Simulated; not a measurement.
# The potential step between two gates: 1T-PdTe2 bilayer, AA

Two oppositely charged gates put a neutral stack in a displacement field D. The voltage between them is D/ε₀ times an electrical distance, shorter than the real one because the stack screens.

How it was computed: unnamed code, plane waves with PAW datasets (the program's set soft_2), PBE-D3(BJ); isolated slab, charged sheets 5 Å from the outer atoms behind model barriers, atoms held. Voltages count from the uncharged case.

```tsv
run	D/ε₀ (V/nm)	step in an electron's potential, upper less lower gate (eV)
run 1	−1.810	−1.336
run 2	0.000	0.000
run 3	0.905	0.668
run 4	1.810	1.336
run 5	2.714	2.004
run 6	3.619	?
```

Q: Estimate the withheld value from the rows shown.

A least-squares line through the 5 rows shown has slope 0.7382 and intercept 0.0001; no row lies more than 0.001 eV off it. The size of the slope, 0.738 nm, is the electrical distance; the sheets are 1.793 nm apart, and screening reaches beyond the outer atoms. At 3.619 it gives 0.7382 × 3.619 + 0.0001 = 2.672 eV, beyond the rows fitted. Rounding and scatter of the rows alone allow about ±0.001 eV there.

The run itself gives 2.672 eV: a miss of 0.000 eV, or 0.0 % of the value. Screening stays linear to within 1 % over this range.

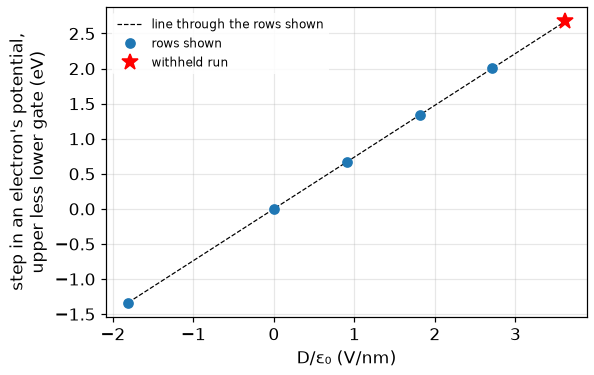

The fit and the withheld run.

Caveats: The gates are model sheets, not atoms. Spin-orbit coupling is left out, which changes the bands of elements this heavy.

Wall times in the study that this comes from, which may hold more runs than are used here (PBE-D3(BJ), Te2Pd, 6 atoms, cutoff 420 eV), all on 4 threads of Arm Neoverse V1, shared host:

| run | k-mesh | runs | wall time |
| --- | --- | --- | --- |
| cell relaxation | 12×12×1 | 1 | 2 min |
| SCF, bands and DOS | 24×24×1 | 3 | 2.4 to 2.8 min each |
| SCF and bands | 24×24×1 | 3 | 2.4 to 2.6 min each |

[Logs are printed without paths, hosts, clocks, repeated set-up lines and the standing remarks that a program may print on its own settings, such as how far it seeks lower states.]
